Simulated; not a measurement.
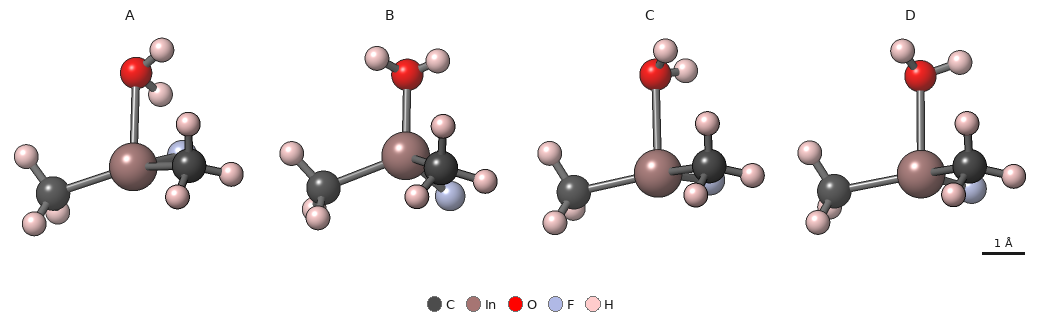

4 geometries from one relaxation of C₂H₈FInO (coarse preliminary run), in shuffled order. A ball-and-stick model, seen at a tilt.

The start comes from a force field.

Level of theory: RKS PBE-D4/def2-SVP. (force threshold 0.03 eV/Å; at most 200 steps)

Order the frames from highest to lowest energy.

Answer. B, D, C, A. They are steps 0, 4, 9, 16, at +203.1 kJ/mol, +42.8 kJ/mol, +26.9 kJ/mol relative to the last. An H atom moves most after the best rigid fit: 1.19 Å. Largest moves by element: H 1.19 Å, F 1.02 Å, In 0.66 Å, O 0.35 Å, C 0.35 Å. Among the contacts that change: In–O 2.016 → 2.397 Å, H–O 0.878 → 1.022 Å, F–In 1.977 → 2.097 Å, H–O 1.041 → 0.976 Å. Among the angles between lasting bonds that change: O–In–F 108.3° → 66.3°, C–In–C 107.4° → 144.3°, In–O–H 107.4° → 74.6°. Over 15 accepted moves (16 points after the start) the energy falls by 203.1 kJ/mol. The largest force component goes from 7.2 to 0.02 eV/Å. The line search rejected the trial step at point 13 of the run, counted from 0. The run took 43 s on 4 threads of Intel Xeon Platinum 8175M @ 2.50GHz, with other jobs on the host.
